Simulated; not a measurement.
# Geometry relaxation of MgO₂ (part 1 of 2)

MgO₂ (I4/mcm, 6 atoms in the cell), computed with DFT PBE, scalar-relativistic, plane waves, PAW, no spin polarisation.

The structure was built on a prototype by a generator; it need not be a known phase.

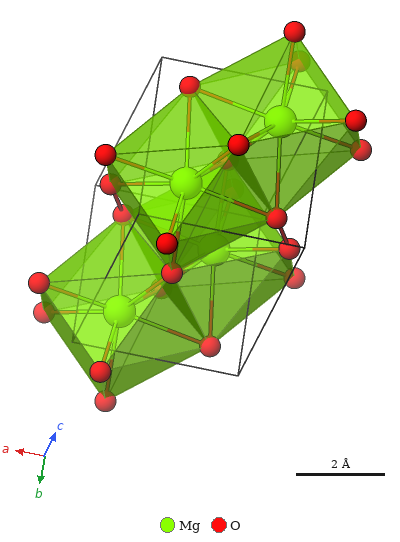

**Figure 1.** The starting structure (polyhedral view of the cell of the calculation, seen at an oblique angle; polyhedra are completed across the faces of the cell).

## Input file
```yaml
crystal:
  lattice:
    - [-2.23583643, 2.23583643, 2.589911]
    - [2.23583643, -2.23583643, 2.589911]
    - [2.23583643, 2.23583643, -2.589911]
  atoms:
    - { symbol: Mg, position: [0.25, 0.25, 0.0] }
    - { symbol: Mg, position: [0.75, 0.75, 0.0] }
    - { symbol: O, position: [0.1151, 0.6151, 0.7302] }
    - { symbol: O, position: [0.6151, 0.8849, 0.5] }
    - { symbol: O, position: [0.8849, 0.3849, 0.2698] }
    - { symbol: O, position: [0.3849, 0.1151, 0.5] }
basis:
  ecutwfc: 420
kpoints:
  mp_grid: { grid: [6, 6, 6] }
hamiltonian:
  xc: pbe
scf:
  occupations: { method: gaussian, width: 0.1 }
output:
  forces: true
  stress: true
  eigenvalues: true
relax:
  adjacent_minimum: "off"
  f_tol: 0.05
  max_steps: 60
  cell: { stress_tol: 1.3, p_target: 130.0 }
```

Hardware: 2 threads of Arm Neoverse V2, 24 GiB of memory available, shared host.

Run as:
```bash
dft run input.yaml --threads 2 --pin off --max-ram 5120MiB --backend cpu --events-out ev --progress --plain --runs-dir out
```

## Log
```
Engine: dft, aarch64-unknown-linux-gnu
Pseudopotentials: kind: paw
Pseudopotential: Mg, paw, valence charge 10, recommended cutoff 420 eV (normal), Mg.paw
Pseudopotential: O, paw, valence charge 6, recommended cutoff 420 eV (normal), O.paw
Functional definition: PBE
  parameter kappa = 0.804
  parameter beta = 0.06672455060314922
  exchange = pbe_x(kappa = kappa, mu = beta*pi^2/3)
  correlation = pbe_c(beta = beta)
Crystal: 6 atoms, lattice volume = 51.787 Å³
Basis set: ecut = 420 eV, 1041 PW (Γ), exchange–correlation on 60×60×60 points (8 copies of the dense FFT grid, shifted against one another)
Bands: 28, of which v1, the nominal top of the filled ones, is band 22 counted from 1 (21 counted from 0)
Symmetry: 16 space group operations
Space group: I4/mcm (ITA 140), of the structure as read, at distance tolerance 3.7e-5 Å
k-points: 30 of 216
Non-local potential: Mg, projectors of the file, l = 0: 3, l = 1: 2, l = 2: 1
Non-local potential: O, projectors of the file, l = 0: 2, l = 1: 2, l = 2: 1
PAW form: soft (Blöchl's): semilocal exchange-correlation on the pseudo side does not see the compensation charge
PAW one-centre angular grid: Mg, 110 points (default); XC on 64 Gauss nodes
PAW one-centre angular grid: O, 110 points (default); XC on 64 Gauss nodes
Initial density: superposition of atomic densities (neutral atoms: chi_scale 0, normalization atom), corrected by the library's trained network
Initial wavefunctions: pseudopotential atomic-orbital guess
Functional: x = pbe(κ = 0.804, μ = 0.2195149727645171), c = pbe(β = 0.06672455060314922)
SCF iter   1: F=—  HF=-6115.974342 eV  |F-HF|=—  |Δ(HF+E_count)|=         —  Δρ=6.48e-3  dr2=1.38e-2  ethr=1.77e-3  ⟨swp⟩=5.4  Hψ=3680  notcnv=0
preconditioner: auto → none  [insulator: Δε(μ)=3.292 eV  Ē_g=15.910 eV  σ=0.100 eV  W_gap=1.00  n_scr=14 (ndim 8)  ℏωp=27.3 eV  f_vac=0.000  D(μ)=0.00/eV (n_scr^D=0)  ε∞_Penn≈3.9]
SCF iter   2: F=—  HF=-6115.972787 eV  |F-HF|=—  |Δ(HF+E_count)|=   1.56e-3  Δρ=2.62e-3  dr2=1.03e-3  ethr=3.13e-5  ⟨swp⟩=2.2  Hψ=1297  notcnv=0
SCF iter   3: F=—  HF=-6115.973518 eV  |F-HF|=—  |Δ(HF+E_count)|=   7.32e-4  Δρ=8.01e-4  dr2=7.70e-5  ethr=2.35e-6  ⟨swp⟩=2.4  Hψ=1147  notcnv=0
SCF iter   4: F=—  HF=-6115.973704 eV  |F-HF|=—  |Δ(HF+E_count)|=   1.86e-4  Δρ=3.99e-5  dr2=2.87e-7  ethr=1.75e-7  ⟨swp⟩=2.0  Hψ=1193  notcnv=0
iter 5 did not close the SCF: its close was put off for the readings that it lacked (scf_convergence_deferred on its scf_iter line)
SCF iter   5: F=-6115.973705 eV  HF=-6115.973705 eV  |F-HF|=3.88e-10  |Δ(HF+E_count)|=   6.81e-7  Δρ=3.91e-6  dr2=2.77e-9  ethr=6.53e-10  ⟨swp⟩=2.0  Hψ=1453  notcnv=0
SCF iter   6: F=-6115.973705 eV  HF=-6115.973705 eV  |F-HF|=1.45e-10  |Δ(HF+E_count)|=   1.13e-9  Δρ=6.61e-7  dr2=8.70e-11  ethr=6.30e-12  ⟨swp⟩=4.7  Hψ=3000  notcnv=0
SCF 1 converged in 6 iterations: F = -6115.973705 eV  dr2 = 8.70e-11
  greatest PAW one-centre occupation: 1.000 electrons in one spin orbital (limit 2), on the Mg atom at site 1 (counted from 0), in its partial waves of l = 0
relax step   1: F+E_penalty+E_count = -6115.97370487 eV  Δ(F+E_penalty+E_count) = +0.000e0 eV  max|allowed force component| = 6.709e-1 eV/Å  Δτ_max = 0.0000 Å  P = +5.414 GPa  Ω = 51.787 Å³  (6 SCF iters, dr2 threshold 1.00e-7 eV, accepted)
Crystal: 6 atoms, lattice volume = 45.030 Å³
Basis set: ecut = 420 eV, 873 PW (Γ), exchange–correlation on 60×60×60 points (8 copies of the dense FFT grid, shifted against one another)
Initial density: handed on by an earlier stage of this run
Initial wavefunctions: those handed on with the density
iter 1 solved again at ethr=4.17e-4 eV; its pass at ethr=3.10e-3 eV (dr2=1.83e-1 eV) is discarded
SCF iter   1: F=—  HF=-6115.399012 eV  |F-HF|=—  |Δ(HF+E_count)|=         —  Δρ=2.63e-2  dr2=1.82e-1  ethr=4.17e-4  ⟨swp⟩=1.0  Hψ=4112  notcnv=0
preconditioner: auto → none  [insulator: Δε(μ)=3.834 eV  Ē_g=17.383 eV  σ=0.100 eV  W_gap=1.00  n_scr=14 (ndim 8)  ℏωp=29.3 eV  f_vac=0.000  D(μ)=0.00/eV (n_scr^D=0)  ε∞_Penn≈3.8]
SCF iter   2: F=—  HF=-6115.325105 eV  |F-HF|=—  |Δ(HF+E_count)|=   7.39e-2  Δρ=9.00e-3  dr2=1.50e-2  ethr=4.14e-4  ⟨swp⟩=2.1  Hψ=1322  notcnv=0
SCF iter   3: F=—  HF=-6115.322453 eV  |F-HF|=—  |Δ(HF+E_count)|=   2.65e-3  Δρ=2.34e-3  dr2=7.41e-4  ethr=3.41e-5  ⟨swp⟩=2.8  Hψ=1334  notcnv=0
SCF iter   4: F=—  HF=-6115.322678 eV  |F-HF|=—  |Δ(HF+E_count)|=   2.26e-4  Δρ=2.42e-4  dr2=1.81e-5  ethr=1.69e-6  ⟨swp⟩=2.4  Hψ=1263  notcnv=0
SCF iter   5: F=—  HF=-6115.322710 eV  |F-HF|=—  |Δ(HF+E_count)|=   3.21e-5  Δρ=5.98e-5  dr2=6.35e-7  ethr=4.11e-8  ⟨swp⟩=2.0  Hψ=1207  notcnv=0
SCF iter   6: F=-6115.322711 eV  HF=-6115.322711 eV  |F-HF|=2.30e-9  |Δ(HF+E_count)|=   4.81e-7  Δρ=5.10e-6  dr2=7.12e-9  ethr=1.36e-9  ⟨swp⟩=6.0  Hψ=3429  notcnv=0
SCF 2 converged in 6 iterations: F = -6115.322711 eV  dr2 = 7.12e-9
relax step   2: F+E_penalty+E_count = -6115.32271078 eV  Δ(F+E_penalty+E_count) = +6.510e-1 eV  max|allowed force component| = 6.667e-1 eV/Å  Δτ_max = 0.0213 Å  P = +36.284 GPa  Ω = 45.030 Å³  energy of the carried Pulay correction = +4.431e-2 eV  (6 SCF iters, dr2 threshold 6.00e-7 eV, accepted)
Crystal: 6 atoms, lattice volume = 38.760 Å³
Basis set: ecut = 420 eV, 739 PW (Γ), exchange–correlation on 60×60×60 points (8 copies of the dense FFT grid, shifted against one another)
iter 1 solved again at ethr=4.90e-4 eV; its pass at ethr=3.10e-3 eV (dr2=2.16e-1 eV) is discarded
SCF iter   1: F=—  HF=-6113.166767 eV  |F-HF|=—  |Δ(HF+E_count)|=         —  Δρ=3.25e-2  dr2=2.14e-1  ethr=4.90e-4  ⟨swp⟩=1.0  Hψ=4154  notcnv=0
preconditioner: auto → none  [insulator: Δε(μ)=4.209 eV  Ē_g=19.117 eV  σ=0.100 eV  W_gap=1.00  n_scr=14 (ndim 8)  ℏωp=31.6 eV  f_vac=0.000  D(μ)=0.00/eV (n_scr^D=0)  ε∞_Penn≈3.7]
SCF iter   2: F=—  HF=-6113.077769 eV  |F-HF|=—  |Δ(HF+E_count)|=   8.90e-2  Δρ=1.09e-2  dr2=1.76e-2  ethr=4.87e-4  ⟨swp⟩=2.1  Hψ=1322  notcnv=0
SCF iter   3: F=—  HF=-6113.074260 eV  |F-HF|=—  |Δ(HF+E_count)|=   3.51e-3  Δρ=2.59e-3  dr2=7.41e-4  ethr=4.00e-5  ⟨swp⟩=2.5  Hψ=1260  notcnv=0
SCF iter   4: F=—  HF=-6113.074511 eV  |F-HF|=—  |Δ(HF+E_count)|=   2.51e-4  Δρ=2.73e-4  dr2=1.68e-5  ethr=1.68e-6  ⟨swp⟩=2.6  Hψ=1473  notcnv=0
SCF iter   5: F=—  HF=-6113.074507 eV  |F-HF|=—  |Δ(HF+E_count)|=   4.47e-6  Δρ=7.30e-5  dr2=7.01e-7  ethr=3.82e-8  ⟨swp⟩=2.0  Hψ=1440  notcnv=0
SCF iter   6: F=-6113.074507 eV  HF=-6113.074507 eV  |F-HF|=2.59e-8  |Δ(HF+E_count)|=   6.19e-7  Δρ=1.17e-5  dr2=1.83e-8  ethr=1.36e-9  ⟨swp⟩=5.8  Hψ=3545  notcnv=0
SCF 3 converged in 6 iterations: F = -6113.074507 eV  dr2 = 1.83e-8
  greatest PAW one-centre occupation: 1.000 electrons in one spin orbital (limit 2), on the Mg atom at site 1 (counted from 0), in its partial waves of l = 1
relax step   3: F+E_penalty+E_count = -6113.07450726 eV  Δ(F+E_penalty+E_count) = +2.248e0 eV  max|allowed force component| = 3.919e-1 eV/Å  Δτ_max = 0.0241 Å  P = +91.269 GPa  Ω = 38.760 Å³  energy of the carried Pulay correction = +9.138e-2 eV  (6 SCF iters, dr2 threshold 6.00e-7 eV, accepted)
Crystal: 6 atoms, lattice volume = 36.087 Å³
Basis set: ecut = 420 eV, 723 PW (Γ), exchange–correlation on 60×60×60 points (8 copies of the dense FFT grid, shifted against one another)
iter 1 solved again at ethr=1.04e-4 eV; its pass at ethr=3.10e-3 eV (dr2=4.56e-2 eV) is discarded
SCF iter   1: F=—  HF=-6111.241203 eV  |F-HF|=—  |Δ(HF+E_count)|=         —  Δρ=1.73e-2  dr2=4.53e-2  ethr=1.04e-4  ⟨swp⟩=1.0  Hψ=4153  notcnv=0
preconditioner: auto → none  [insulator: Δε(μ)=3.944 eV  Ē_g=19.854 eV  σ=0.100 eV  W_gap=1.00  n_scr=14 (ndim 8)  ℏωp=32.7 eV  f_vac=0.000  D(μ)=0.00/eV (n_scr^D=0)  ε∞_Penn≈3.7]
SCF iter   2: F=—  HF=-6111.224041 eV  |F-HF|=—  |Δ(HF+E_count)|=   1.72e-2  Δρ=6.48e-3  dr2=4.29e-3  ethr=1.03e-4  ⟨swp⟩=2.0  Hψ=1306  notcnv=0
SCF iter   3: F=—  HF=-6111.223557 eV  |F-HF|=—  |Δ(HF+E_count)|=   4.84e-4  Δρ=1.52e-3  dr2=1.84e-4  ethr=9.75e-6  ⟨swp⟩=2.3  Hψ=1207  notcnv=0
SCF iter   4: F=—  HF=-6111.223613 eV  |F-HF|=—  |Δ(HF+E_count)|=   5.61e-5  Δρ=1.40e-4  dr2=4.29e-6  ethr=4.18e-7  ⟨swp⟩=2.7  Hψ=1326  notcnv=0
iter 5 did not close the SCF: its close was put off for the readings that it lacked (scf_convergence_deferred on its scf_iter line)
SCF iter   5: F=-6111.223614 eV  HF=-6111.223614 eV  |F-HF|=1.41e-7  |Δ(HF+E_count)|=   6.75e-7  Δρ=3.44e-5  dr2=1.32e-7  ethr=9.75e-9  ⟨swp⟩=2.0  Hψ=1236  notcnv=0
SCF iter   6: F=-6111.223614 eV  HF=-6111.223614 eV  |F-HF|=4.47e-10  |Δ(HF+E_count)|=   1.61e-7  Δρ=3.20e-6  dr2=1.62e-9  ethr=2.99e-10  ⟨swp⟩=2.7  Hψ=3186  notcnv=0
SCF 4 converged in 6 iterations: F = -6111.223614 eV  dr2 = 1.62e-9
  greatest PAW one-centre occupation: 1.001 electrons in one spin orbital (limit 2), on the Mg atom at site 1 (counted from 0), in its partial waves of l = 1
relax step   4: F+E_penalty+E_count = -6111.22361412 eV  Δ(F+E_penalty+E_count) = +1.851e0 eV  max|allowed force component| = 4.073e-1 eV/Å  Δτ_max = 0.0154 Å  P = +125.619 GPa  Ω = 36.087 Å³  energy of the carried Pulay correction = +1.135e-1 eV  (6 SCF iters, dr2 threshold 6.00e-7 eV, accepted)
Crystal: 6 atoms, lattice volume = 36.017 Å³
Basis set: ecut = 420 eV, 699 PW (Γ), exchange–correlation on 60×60×60 points (8 copies of the dense FFT grid, shifted against one another)
iter 1 solved again at ethr=1.38e-5 eV; its pass at ethr=3.10e-3 eV (dr2=6.09e-3 eV) is discarded
SCF iter   1: F=—  HF=-6111.239168 eV  |F-HF|=—  |Δ(HF+E_count)|=         —  Δρ=6.74e-3  dr2=6.12e-3  ethr=1.38e-5  ⟨swp⟩=1.1  Hψ=4604  notcnv=0
preconditioner: auto → none  [insulator: Δε(μ)=4.106 eV  Ē_g=19.989 eV  σ=0.100 eV  W_gap=1.00  n_scr=14 (ndim 8)  ℏωp=32.7 eV  f_vac=0.000  D(μ)=0.00/eV (n_scr^D=0)  ε∞_Penn≈3.7]
SCF iter   2: F=—  HF=-6111.237667 eV  |F-HF|=—  |Δ(HF+E_count)|=   1.50e-3  Δρ=2.40e-3  dr2=4.26e-4  ethr=1.38e-5  ⟨swp⟩=2.0  Hψ=1182  notcnv=0
SCF iter   3: F=—  HF=-6111.237804 eV  |F-HF|=—  |Δ(HF+E_count)|=   1.37e-4  Δρ=7.00e-4  dr2=2.65e-5  ethr=9.68e-7  ⟨swp⟩=2.4  Hψ=1268  notcnv=0
iter 4 did not close the SCF: its close was put off for the readings that it lacked (scf_convergence_deferred on its scf_iter line)
SCF iter   4: F=-6111.237832 eV  HF=-6111.237832 eV  |F-HF|=3.34e-8  |Δ(HF+E_count)|=   2.77e-5  Δρ=5.04e-5  dr2=3.02e-7  ethr=6.03e-8  ⟨swp⟩=2.8  Hψ=1511  notcnv=0
iter 5 did not close the SCF: its close was put off for the readings that it lacked (scf_convergence_deferred on its scf_iter line)
SCF iter   5: F=-6111.237832 eV  HF=-6111.237832 eV  |F-HF|=8.48e-9  |Δ(HF+E_count)|=   1.18e-7  Δρ=1.06e-5  dr2=1.19e-8  ethr=6.85e-10  ⟨swp⟩=2.0  Hψ=1252  notcnv=0
SCF iter   6: F=-6111.237832 eV  HF=-6111.237832 eV  |F-HF|=1.01e-10  |Δ(HF+E_count)|=   9.91e-9  Δρ=1.20e-6  dr2=1.58e-10  ethr=2.71e-11  ⟨swp⟩=2.1  Hψ=2638  notcnv=0
SCF 5 converged in 6 iterations: F = -6111.237832 eV  dr2 = 1.58e-10
relax step   5: F+E_penalty+E_count = -6111.23783167 eV  Δ(F+E_penalty+E_count) = -1.422e-2 eV  max|allowed force component| = 1.110e-2 eV/Å  Δτ_max = 0.0025 Å  P = +129.483 GPa  Ω = 36.017 Å³  energy of the carried Pulay correction = +1.141e-1 eV  (6 SCF iters, dr2 threshold 6.00e-7 eV, accepted)
Basis set: ecut = 420 eV, 699 PW (Γ), exchange–correlation on 50×50×50 points (8 copies of the dense FFT grid, shifted against one another)
Initial wavefunctions: pseudopotential atomic-orbital guess (no wavefunctions were taken with the density)
iter 1 solved again at ethr=1.76e-7 eV; its pass at ethr=3.10e-3 eV (dr2=7.73e-5 eV) is discarded
SCF iter   1: F=—  HF=-6111.212763 eV  |F-HF|=—  |Δ(HF+E_count)|=         —  Δρ=1.27e-3  dr2=7.10e-5  ethr=1.76e-7  ⟨swp⟩=3.0  Hψ=5606  notcnv=0
preconditioner: auto → none  [insulator: Δε(μ)=4.089 eV  Ē_g=19.977 eV  σ=0.100 eV  W_gap=1.00  n_scr=14 (ndim 8)  ℏωp=32.7 eV  f_vac=0.000  D(μ)=0.00/eV (n_scr^D=0)  ε∞_Penn≈3.7]
SCF iter   2: F=—  HF=-6111.212882 eV  |F-HF|=—  |Δ(HF+E_count)|=   1.19e-4  Δρ=6.03e-4  dr2=1.45e-5  ethr=1.61e-7  ⟨swp⟩=2.0  Hψ=1140  notcnv=0
SCF iter   3: F=—  HF=-6111.212919 eV  |F-HF|=—  |Δ(HF+E_count)|=   3.73e-5  Δρ=8.01e-5  dr2=3.53e-7  ethr=3.30e-8  ⟨swp⟩=2.0  Hψ=1236  notcnv=0
iter 4 did not close the SCF: its close was put off for the readings that it lacked (scf_convergence_deferred on its scf_iter line)
SCF iter   4: F=-6111.212920 eV  HF=-6111.212920 eV  |F-HF|=1.15e-8  |Δ(HF+E_count)|=   7.95e-7  Δρ=8.72e-6  dr2=6.55e-9  ethr=8.03e-10  ⟨swp⟩=2.0  Hψ=1260  notcnv=0
iter 5 did not close the SCF: its close was put off for the readings that it lacked (scf_convergence_deferred on its scf_iter line)
SCF iter   5: F=-6111.212920 eV  HF=-6111.212920 eV  |F-HF|=1.06e-10  |Δ(HF+E_count)|=   1.20e-8  Δρ=1.06e-6  dr2=2.17e-10  ethr=1.49e-11  ⟨swp⟩=2.0  Hψ=1232  notcnv=0
SCF iter   6: F=-6111.212920 eV  HF=-6111.212920 eV  |F-HF|=1.82e-12  |Δ(HF+E_count)|=  3.27e-11  Δρ=9.71e-8  dr2=1.26e-12  ethr=1.00e-12  ⟨swp⟩=1.4  Hψ=2410  notcnv=0
SCF 6 converged in 6 iterations: F = -6111.212920 eV  dr2 = 1.26e-12
relax step   6: F+E_penalty+E_count = -6111.21292026 eV  Δ(F+E_penalty+E_count) = +2.491e-2 eV  max|allowed force component| = 1.326e-2 eV/Å  Δτ_max = 0.0000 Å  P = +128.273 GPa  Ω = 36.017 Å³  stress off target by 1.74e0 GPa  SCF on the basis re-selected at this cell (its energy is not comparable with the rows above)  (6 SCF iters)
basis re-selected at this cell: Δ(F+E_penalty+E_count) = +2.491e-2 eV, ΔP = -1.210 GPa vs the last step (what re-selecting the basis moved, of the pressure what is left beyond the Pulay correction that the steps carried, after the strain that the cell walked since its last selection, with what the two solves' SCF thresholds leave and, on support functions, any second-order correction that the steps lacked; it is no measure of the basis error at this ecutwfc). The dense FFT grid was sized anew with the basis: this SCF ran on 25×25×25 points, the steps before it on 30×30×30, so part of this shift can come from that change (see relax.cell in the input reference). This SCF's stress stands 1.74e0 GPa from its target on what of the cell is left free (relax.cell.stress_tol is 1.30e0 GPa) and its largest allowed force component is 1.33e-2 eV/Å (relax.f_tol is 5.00e-2 eV/Å): not within both, so this SCF does not close the relaxation
Crystal: 6 atoms, lattice volume = 35.902 Å³
iter 1 solved again at ethr=2.87e-7 eV; its pass at ethr=3.10e-3 eV (dr2=1.26e-4 eV) is discarded
```

Cost: the PBE cell relaxation behind this (6 atoms in its input) took 8.8 s of wall time on 2 threads of Arm Neoverse V2. The machine was shared, so the time is rough. The program was a development build.
